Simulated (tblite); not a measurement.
Geometry relaxation of C7H6FO (part 1 of 2)

The run: geometry relaxation of C7H6FO, multiplicity 2, SMILES O=CC1=CC=C[CH][C@@H]1F. Method and program: GFN2-xTB geometry optimisation, gas phase (tblite 0.8.0).

It belongs to a series of runs on one base structure; here: H added to aryl C.

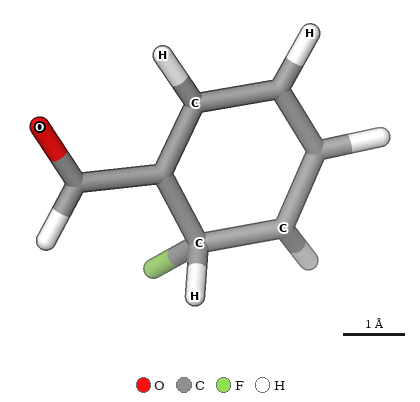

*The structure as given in the input (stick view, seen at a tilt).*

Bond lengths as drawn: C–C 1.32 to 1.48 Å, C–F 1.40 Å, C–H 1.07 to 1.14 Å and C–O 1.25 Å.

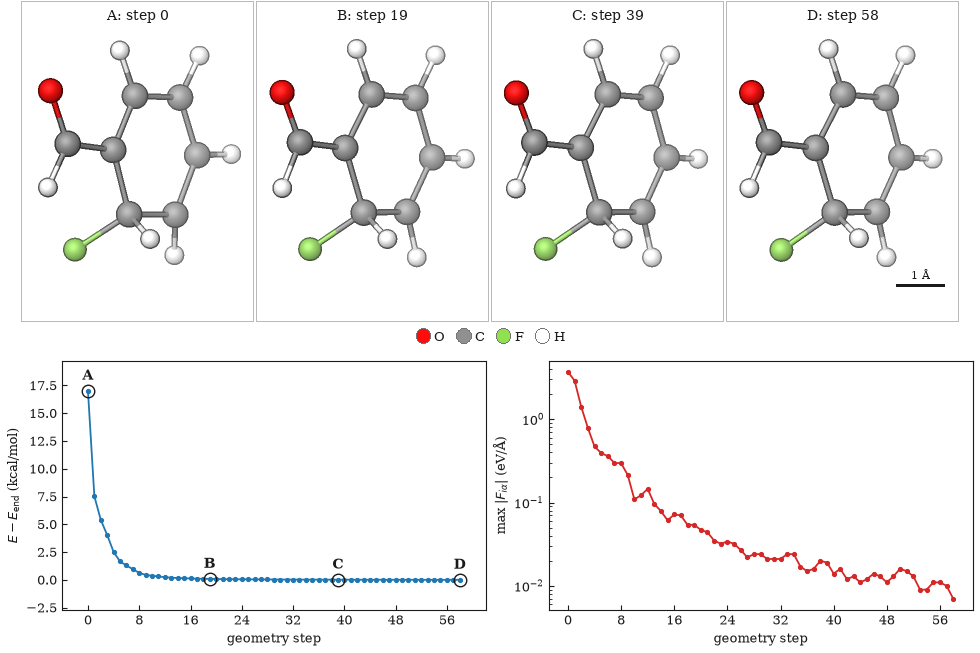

*Frames of the relaxation (ball-and-stick view, seen at a tilt) above the curves, on which the letters mark them (steps are counted from 0).*

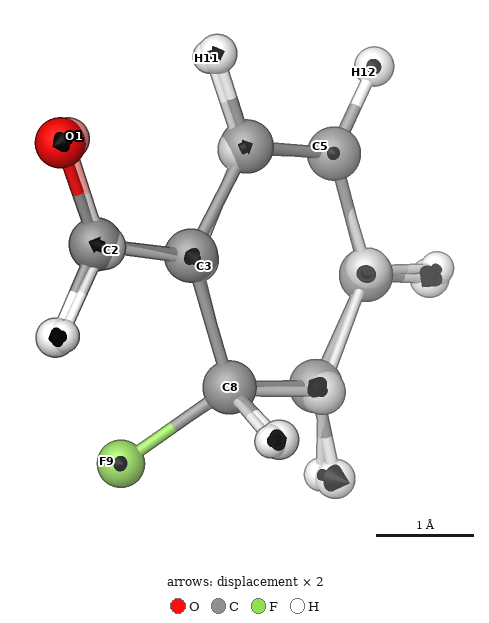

*Start (faint) and end (solid) with the displacements as black arrows, magnified 2 times (ball-and-stick view, seen at a tilt). The two geometries are laid on each other by the best rigid fit.*

After 58 geometry steps the energy has fallen by 17.0 kcal/mol. Largest force component: 3.7 eV/Å at the start, 0.007 eV/Å at the end. The atom that moves furthest after the best rigid fit is H14 (0.21 Å). Largest moves by element: H 0.21 Å, C 0.14 Å, O 0.12 Å, F 0.07 Å. Among the contacts that change: C6–C7 1.429 → 1.351 Å, C5–C6 1.338 → 1.414 Å, C4–C5 1.456 → 1.385 Å, C3–C4 1.317 → 1.382 Å. Among the angles that change: C4–C3–C8 128.5° → 120.2°, C3–C4–H11 122.9° → 117.1°, C5–C6–C7 126.9° → 121.2°. (Atoms are counted from 1 in the order of the input.)

These pictures come from the run below.

Input file
```
{"job": {"kind": "relax", "xc": "GFN2-xTB", "basis": "xTB"}, "charge": 0, "multiplicity": 2}
O      2.555400     1.797000    -0.221700
C      2.157700     0.621100    -0.338200
C      0.739300     0.269000    -0.125400
C     -0.054200     1.284500     0.148000
C     -1.469700     1.026900     0.374700
C     -1.861600    -0.245300     0.244400
C     -1.035500    -1.369500    -0.066700
C      0.393100    -1.139600    -0.273700
F      1.175500    -1.954900     0.553900
H      2.861700    -0.190000    -0.565900
H      0.301000     2.294400     0.242900
H     -2.172400     1.798400     0.605500
H     -2.936800    -0.392300     0.423000
H     -1.343900    -2.352200     0.316600
H      0.685800    -1.439400    -1.339200
```

The first line tells a small driver script what to run in tblite; the rest is the geometry in Å.

Launched with:
```bash
OMP_NUM_THREADS=1 python <driver script> task.json out
```

The program's output
```
step      E/eV     max force
  0    -727.26652    4.051
  1    -727.67826    3.195
  2    -727.77031    1.638
  3    -727.82959    0.876
  4    -727.89529    0.596
  5    -727.93275    0.527
  6    -727.94854    0.369
  7    -727.96288    0.305
  8    -727.97731    0.379
  9    -727.98518    0.250
 10    -727.98876    0.124
 11    -727.99130    0.142
 12    -727.99399    0.182
 13    -727.99615    0.138
 14    -727.99742    0.087
 15    -727.99828    0.071
 16    -727.99912    0.087
 17    -727.99991    0.096
 18    -728.00049    0.063
 19    -728.00095    0.058
 20    -728.00139    0.059
 21    -728.00177    0.054
 22    -728.00203    0.041
 23    -728.00226    0.033
 24    -728.00249    0.040
 25    -728.00273    0.041
 26    -728.00291    0.033
 27    -728.00303    0.026
 28    -728.00313    0.030
 29    -728.00324    0.033
 30    -728.00335    0.028
 31    -728.00345    0.028
 32    -728.00353    0.023
 33    -728.00362    0.027
 34    -728.00370    0.027
 35    -728.00377    0.019
 36    -728.00382    0.016
 37    -728.00387    0.020
 38    -728.00392    0.021
 39    -728.00397    0.019
 40    -728.00401    0.015
 41    -728.00405    0.016
 42    -728.00409    0.013
 43    -728.00411    0.013
 44    -728.00413    0.012
 45    -728.00415    0.013
 46    -728.00418    0.015
 47    -728.00422    0.015
 48    -728.00425    0.013
 49    -728.00428    0.015
 50    -728.00432    0.018
 51    -728.00436    0.017
 52    -728.00440    0.017
 53    -728.00443    0.013
 54    -728.00445    0.010
 55    -728.00447    0.013
 56    -728.00449    0.012
 57    -728.00451    0.011
 58    -728.00452    0.009
```

Trajectory as extended XYZ (Å, eV, eV/Å), 32 of the 59 frames kept, from step=0 to step=58
```
15
Properties=species:S:1:pos:R:3:forces:R:3 step=0 energy=-727.26652
O     2.5554    1.7970   -0.2217   -0.4690  -2.4050  -0.3570
C     2.1577    0.6211   -0.3382    0.4820   2.4450   0.5000
C     0.7393    0.2690   -0.1254    3.3480  -0.0380  -0.6150
C    -0.0542    1.2845    0.1480   -3.7040   1.3000   1.0010
C    -1.4697    1.0269    0.3747    2.6100   1.7260  -0.6640
C    -1.8616   -0.2453    0.2444   -1.0870  -3.4740  -0.3950
C    -1.0355   -1.3695   -0.0667   -1.7420   1.1130   1.8320
C     0.3931   -1.1396   -0.2737    0.0070  -0.9020  -1.1300
F     1.1755   -1.9549    0.5539   -0.1050   0.0370  -0.1620
H     2.8617   -0.1900   -0.5659   -0.0690  -0.0100  -0.0350
H     0.3010    2.2944    0.2429    0.2860   0.0310  -0.0400
H    -2.1724    1.7984    0.6055    0.0150   0.2960   0.1090
H    -2.9368   -0.3923    0.4230    0.5000  -0.5130  -0.0690
H    -1.3439   -2.3522    0.3166    0.0350   0.4500  -0.7500
H     0.6858   -1.4394   -1.3392   -0.1090  -0.0570   0.7750
15
Properties=species:S:1:pos:R:3:forces:R:3 step=2 energy=-727.77031
O     2.5626    1.7900   -0.2257   -0.0080  -0.9940  -0.1760
C     2.1605    0.6295   -0.3323    0.8190   1.4090   0.1600
C     0.7922    0.2805   -0.1349   -0.3080   0.2640  -0.0240
C    -0.1066    1.3013    0.1634    0.5810  -0.0530  -0.0580
C    -1.4345    1.0471    0.3581   -0.5640  -0.5500  -0.4260
C    -1.8784   -0.3003    0.2378   -0.2540   0.6130   0.1380
C    -1.0669   -1.3491   -0.0224    0.4390  -0.1060   0.7790
C     0.3923   -1.1522   -0.2944   -0.2100   0.4200   0.1960
F     1.1711   -1.9553    0.5488   -0.2450  -0.0280  -0.2290
H     2.8586   -0.1884   -0.5664   -0.0080  -0.0330  -0.0210
H     0.3068    2.2959    0.2428    0.0260   0.0160   0.0630
H    -2.1691    1.8036    0.6073    0.2870  -0.0380  -0.0390
H    -2.9307   -0.4074    0.4230   -0.2040  -0.5380   0.1120
H    -1.3446   -2.3437    0.2960   -0.1840  -0.1050  -0.5830
H     0.6825   -1.4435   -1.3233   -0.1650  -0.2760   0.1070
15
Properties=species:S:1:pos:R:3:forces:R:3 step=4 energy=-727.89529
O     2.5823    1.7868   -0.2311    0.4710   0.3650  -0.0220
C     2.1828    0.6513   -0.3275   -0.1350  -0.1640  -0.0070
C     0.7922    0.2980   -0.1383    0.3610  -0.1580  -0.0870
C    -0.0965    1.2982    0.1638   -0.3190   0.1940  -0.0120
C    -1.4478    1.0302    0.3330    0.2270   0.4550  -0.1060
C    -1.8917   -0.2909    0.2426   -0.1930  -0.4030   0.0910
C    -1.0563   -1.3416    0.0262   -0.0190   0.1490   0.1970
C     0.3830   -1.1334   -0.2893    0.0430   0.1510   0.1590
F     1.1588   -1.9569    0.5367   -0.0130   0.0090  -0.0520
H     2.8570   -0.1884   -0.5672    0.0550  -0.0080   0.0030
H     0.3092    2.2981    0.2464   -0.0830  -0.0350   0.0700
H    -2.1539    1.8029    0.6051    0.1430  -0.0050  -0.1090
H    -2.9406   -0.4388    0.4290   -0.1440  -0.3460   0.0940
H    -1.3548   -2.3494    0.2621   -0.1020  -0.1050  -0.3440
H     0.6720   -1.4582   -1.3135   -0.2920  -0.1000   0.1230
15
Properties=species:S:1:pos:R:3:forces:R:3 step=6 energy=-727.94854
O     2.6184    1.7964   -0.2367    0.2250   0.0830  -0.0020
C     2.1977    0.6641   -0.3245   -0.0330  -0.1100  -0.0720
C     0.8072    0.3102   -0.1431    0.0920  -0.0390   0.0640
C    -0.1007    1.3020    0.1615   -0.0050   0.0620  -0.1620
C    -1.4486    1.0319    0.3088    0.0060   0.0710   0.1560
C    -1.9085   -0.2992    0.2512    0.0190  -0.0670   0.1250
C    -1.0527   -1.3318    0.0730   -0.1020  -0.0540  -0.3050
C     0.3787   -1.1156   -0.2790    0.0830  -0.1100   0.1500
F     1.1501   -1.9581    0.5261    0.1860   0.0040   0.1220
H     2.8583   -0.1878   -0.5674    0.0730   0.0410   0.0280
H     0.3071    2.2998    0.2528   -0.1390   0.0170   0.0500
H    -2.1377    1.8054    0.5984   -0.0550   0.1360  -0.1250
H    -2.9554   -0.4800    0.4385   -0.0150  -0.1040   0.0720
H    -1.3660   -2.3556    0.2176    0.0270   0.0200  -0.1630
H     0.6477   -1.4737   -1.2990   -0.3600   0.0510   0.0640
15
Properties=species:S:1:pos:R:3:forces:R:3 step=7 energy=-727.96288
O     2.6344    1.7994   -0.2386    0.0380  -0.1740  -0.0180
C     2.2016    0.6670   -0.3256    0.1380   0.0780  -0.0410
C     0.8136    0.3125   -0.1426   -0.0620   0.0390   0.0950
C    -0.1024    1.3044    0.1562    0.1020  -0.0470  -0.1410
C    -1.4478    1.0343    0.3062   -0.1190  -0.1420   0.1850
C    -1.9125   -0.3030    0.2572    0.0450   0.1010   0.1010
C    -1.0544   -1.3309    0.0772   -0.0350  -0.0520  -0.2990
C     0.3799   -1.1137   -0.2715    0.0270  -0.0970   0.1030
F     1.1529   -1.9583    0.5265    0.1840   0.0070   0.1350
H     2.8609   -0.1866   -0.5666    0.0630   0.0370   0.0220
H     0.3026    2.3009    0.2561   -0.1190   0.0610   0.0150
H    -2.1349    1.8102    0.5930   -0.0720   0.1310  -0.1190
H    -2.9604   -0.4947    0.4433    0.0750  -0.0160   0.0550
H    -1.3684   -2.3568    0.2005    0.0320   0.0100  -0.1230
H     0.6306   -1.4766   -1.2932   -0.2960   0.0630   0.0310
15
Properties=species:S:1:pos:R:3:forces:R:3 step=9 energy=-727.98518
O     2.6613    1.7979   -0.2421   -0.1260  -0.2140  -0.0290
C     2.2120    0.6710   -0.3290    0.1340   0.0780   0.0580
C     0.8217    0.3155   -0.1371   -0.0960   0.0550   0.0470
C    -0.1043    1.3056    0.1420    0.0590  -0.0660   0.0580
C    -1.4496    1.0338    0.3138   -0.1210  -0.1620   0.1140
C    -1.9156   -0.3060    0.2716    0.0490   0.0990   0.0090
C    -1.0586   -1.3309    0.0664    0.0570   0.0010   0.0090
C     0.3835   -1.1147   -0.2547   -0.0440   0.0390  -0.0270
F     1.1675   -1.9574    0.5347    0.0410   0.0600   0.0350
H     2.8692   -0.1836   -0.5646    0.0520  -0.0380  -0.0100
H     0.2885    2.3059    0.2610   -0.0860   0.0300  -0.0840
H    -2.1347    1.8240    0.5775   -0.0150   0.0030  -0.0900
H    -2.9632   -0.5166    0.4539    0.1430   0.0940   0.0350
H    -1.3706   -2.3591    0.1680    0.0030  -0.0050  -0.1050
H     0.5886   -1.4773   -1.2832   -0.0520   0.0270  -0.0200
15
Properties=species:S:1:pos:R:3:forces:R:3 step=11 energy=-727.99130
O     2.6628    1.7924   -0.2437   -0.0100   0.0450  -0.0040
C     2.2165    0.6687   -0.3274   -0.0600  -0.1220   0.0400
C     0.8209    0.3165   -0.1334    0.0170  -0.0090   0.0060
C    -0.1049    1.3038    0.1424   -0.0450  -0.0020   0.1070
C    -1.4526    1.0294    0.3231    0.0740   0.0620   0.0140
C    -1.9129   -0.3047    0.2755    0.0450  -0.0760   0.0070
C    -1.0577   -1.3312    0.0614    0.0170   0.0180   0.1110
C     0.3833   -1.1138   -0.2519    0.0010   0.0420  -0.0250
F     1.1739   -1.9532    0.5390   -0.0250   0.0790  -0.0370
H     2.8743   -0.1853   -0.5645    0.0210  -0.0580  -0.0010
H     0.2796    2.3082    0.2572   -0.0640   0.0080  -0.0840
H    -2.1365    1.8273    0.5686   -0.0120  -0.0400  -0.0530
H    -2.9565   -0.5153    0.4584    0.0120   0.0520   0.0440
H    -1.3705   -2.3596    0.1557   -0.0100  -0.0050  -0.1040
H     0.5759   -1.4751   -1.2824    0.0390   0.0060  -0.0220
15
Properties=species:S:1:pos:R:3:forces:R:3 step=13 energy=-727.99615
O     2.6625    1.7870   -0.2459    0.0390   0.0690   0.0150
C     2.2189    0.6620   -0.3227   -0.0830  -0.0800  -0.0230
C     0.8208    0.3178   -0.1297    0.0420  -0.0270   0.0080
C    -0.1062    1.3025    0.1506    0.0080   0.0350   0.0200
C    -1.4523    1.0270    0.3310    0.0920   0.0960  -0.0360
C    -1.9089   -0.3059    0.2804    0.0220  -0.0860   0.0580
C    -1.0543   -1.3317    0.0674   -0.0410   0.0160   0.0340
C     0.3825   -1.1094   -0.2514    0.0310  -0.0240  -0.0020
F     1.1772   -1.9439    0.5394    0.0070   0.0230  -0.0380
H     2.8797   -0.1910   -0.5642   -0.0450  -0.0290   0.0360
H     0.2675    2.3112    0.2475   -0.0060   0.0400  -0.0370
H    -2.1386    1.8272    0.5570   -0.0330  -0.0290  -0.0120
H    -2.9499   -0.5114    0.4659   -0.0920  -0.0010   0.0440
H    -1.3714   -2.3602    0.1356   -0.0070  -0.0190  -0.0580
H     0.5680   -1.4731   -1.2829    0.0660   0.0180  -0.0080
15
Properties=species:S:1:pos:R:3:forces:R:3 step=15 energy=-727.99828
O     2.6641    1.7849   -0.2465    0.0000  -0.0470   0.0070
C     2.2184    0.6583   -0.3215    0.0180   0.0530  -0.0220
C     0.8223    0.3179   -0.1273   -0.0210   0.0100   0.0150
C    -0.1051    1.3038    0.1550    0.0480   0.0240  -0.0470
C    -1.4491    1.0282    0.3323   -0.0340  -0.0330  -0.0070
C    -1.9077   -0.3081    0.2868    0.0040   0.0150   0.0610
C    -1.0534   -1.3325    0.0730   -0.0340   0.0130  -0.0380
C     0.3829   -1.1080   -0.2511   -0.0030  -0.0190   0.0040
F     1.1794   -1.9387    0.5375    0.0440  -0.0360  -0.0040
H     2.8796   -0.1953   -0.5620   -0.0580  -0.0150   0.0380
H     0.2616    2.3153    0.2410    0.0320   0.0450  -0.0150
H    -2.1410    1.8258    0.5504   -0.0170  -0.0160  -0.0050
H    -2.9511   -0.5106    0.4723   -0.0290   0.0040   0.0330
H    -1.3724   -2.3614    0.1213   -0.0040  -0.0230  -0.0200
H     0.5670   -1.4716   -1.2832    0.0530   0.0260  -0.0010
15
Properties=species:S:1:pos:R:3:forces:R:3 step=17 energy=-727.99991
O     2.6656    1.7825   -0.2460    0.0010  -0.0510  -0.0090
C     2.2172    0.6570   -0.3224    0.0380   0.0570   0.0250
C     0.8223    0.3179   -0.1248   -0.0440   0.0390   0.0000
C    -0.1030    1.3067    0.1549   -0.0170   0.0100  -0.0490
C    -1.4471    1.0285    0.3328   -0.0700  -0.0600   0.0270
C    -1.9074   -0.3090    0.2958    0.0130   0.0230   0.0020
C    -1.0548   -1.3336    0.0728    0.0000   0.0080  -0.0320
C     0.3833   -1.1086   -0.2507   -0.0150   0.0210   0.0040
F     1.1840   -1.9378    0.5358    0.0130  -0.0390  -0.0010
H     2.8749   -0.1996   -0.5574   -0.0250  -0.0200   0.0150
H     0.2603    2.3213    0.2351    0.0310  -0.0090  -0.0160
H    -2.1443    1.8233    0.5459    0.0090  -0.0050  -0.0020
H    -2.9539   -0.5088    0.4791    0.0490   0.0110   0.0310
H    -1.3732   -2.3635    0.1111   -0.0100  -0.0050  -0.0040
H     0.5717   -1.4681   -1.2838    0.0280   0.0210   0.0110
15
Properties=species:S:1:pos:R:3:forces:R:3 step=19 energy=-728.00095
O     2.6672    1.7799   -0.2460    0.0350   0.0190  -0.0100
C     2.2167    0.6566   -0.3215   -0.0190  -0.0230   0.0360
C     0.8202    0.3196   -0.1231   -0.0020   0.0130  -0.0130
C    -0.1040    1.3093    0.1522   -0.0540   0.0030  -0.0200
C    -1.4480    1.0269    0.3352   -0.0010   0.0180   0.0110
C    -1.9063   -0.3093    0.3018    0.0200  -0.0280  -0.0360
C    -1.0556   -1.3344    0.0700    0.0170   0.0000   0.0000
C     0.3833   -1.1081   -0.2503    0.0100   0.0230   0.0010
F     1.1877   -1.9390    0.5343   -0.0360  -0.0010  -0.0160
H     2.8701   -0.2041   -0.5532   -0.0070  -0.0130   0.0090
H     0.2609    2.3246    0.2296    0.0030  -0.0400  -0.0200
H    -2.1467    1.8212    0.5428   -0.0020   0.0110   0.0130
H    -2.9528   -0.5061    0.4859    0.0360  -0.0110   0.0350
H    -1.3742   -2.3650    0.1043   -0.0090   0.0130  -0.0020
H     0.5772   -1.4641   -1.2838    0.0100   0.0160   0.0140
15
Properties=species:S:1:pos:R:3:forces:R:3 step=21 energy=-728.00177
O     2.6710    1.7778   -0.2469    0.0260   0.0190   0.0010
C     2.2162    0.6562   -0.3182   -0.0250  -0.0350   0.0060
C     0.8181    0.3223   -0.1225    0.0250  -0.0210  -0.0040
C    -0.1076    1.3113    0.1484   -0.0060  -0.0070   0.0010
C    -1.4498    1.0261    0.3375    0.0250   0.0440  -0.0200
C    -1.9045   -0.3107    0.3044    0.0080  -0.0160  -0.0240
C    -1.0547   -1.3352    0.0683    0.0090   0.0070   0.0040
C     0.3837   -1.1059   -0.2499    0.0170  -0.0050  -0.0100
F     1.1881   -1.9400    0.5321   -0.0350   0.0190  -0.0030
H     2.8656   -0.2084   -0.5490   -0.0060   0.0010   0.0200
H     0.2615    2.3247    0.2238   -0.0210  -0.0130  -0.0190
H    -2.1486    1.8205    0.5411   -0.0200   0.0150   0.0280
H    -2.9493   -0.5057    0.4940   -0.0010  -0.0340   0.0290
H    -1.3756   -2.3652    0.0978    0.0050   0.0130   0.0020
H     0.5816   -1.4598   -1.2827   -0.0020   0.0120  -0.0110
15
Properties=species:S:1:pos:R:3:forces:R:3 step=22 energy=-728.00203
O     2.6730    1.7771   -0.2473    0.0070  -0.0050   0.0050
C     2.2159    0.6559   -0.3167   -0.0040  -0.0120  -0.0060
C     0.8179    0.3231   -0.1225    0.0160  -0.0190   0.0030
C    -0.1089    1.3117    0.1468    0.0190  -0.0110   0.0030
C    -1.4503    1.0265    0.3376    0.0090   0.0260  -0.0250
C    -1.9038   -0.3113    0.3046   -0.0030   0.0080  -0.0090
C    -1.0540   -1.3353    0.0680    0.0020   0.0120  -0.0050
C     0.3841   -1.1050   -0.2499    0.0080  -0.0120  -0.0140
F     1.1872   -1.9400    0.5312   -0.0180   0.0130   0.0110
H     2.8639   -0.2099   -0.5471   -0.0020   0.0010   0.0230
H     0.2613    2.3243    0.2214   -0.0220   0.0070  -0.0170
H    -2.1496    1.8207    0.5413   -0.0170   0.0080   0.0270
H    -2.9479   -0.5067    0.4976   -0.0020  -0.0350   0.0210
H    -1.3761   -2.3649    0.0955    0.0110   0.0100   0.0060
H     0.5829   -1.4582   -1.2825   -0.0050   0.0090  -0.0250
15
Properties=species:S:1:pos:R:3:forces:R:3 step=24 energy=-728.00249
O     2.6763    1.7755   -0.2476   -0.0200  -0.0310   0.0070
C     2.2155    0.6550   -0.3148    0.0310   0.0220  -0.0100
C     0.8181    0.3233   -0.1223   -0.0110   0.0040   0.0050
C    -0.1099    1.3119    0.1445    0.0230  -0.0010   0.0010
C    -1.4510    1.0283    0.3364   -0.0260  -0.0220  -0.0140
C    -1.9031   -0.3114    0.3044   -0.0140   0.0340   0.0150
C    -1.0530   -1.3346    0.0670   -0.0100   0.0170  -0.0190
C     0.3850   -1.1044   -0.2509   -0.0140  -0.0050  -0.0160
F     1.1850   -1.9396    0.5308    0.0100  -0.0060   0.0220
H     2.8614   -0.2122   -0.5427    0.0150  -0.0120   0.0190
H     0.2599    2.3242    0.2168   -0.0120   0.0260  -0.0120
H    -2.1518    1.8213    0.5433    0.0080  -0.0090   0.0150
H    -2.9456   -0.5103    0.5044    0.0080  -0.0200   0.0060
H    -1.3761   -2.3639    0.0926    0.0160   0.0050   0.0110
H     0.5849   -1.4551   -1.2838   -0.0050  -0.0010  -0.0310
```

Time and hardware: the GFN2-xTB geometry optimisation behind this (15 atoms in its input) took 0.76 s (wall time) on one thread of Intel Xeon at 2.7 GHz, with a peak memory of 0.18 GiB. The host was shared, so the time is rough.
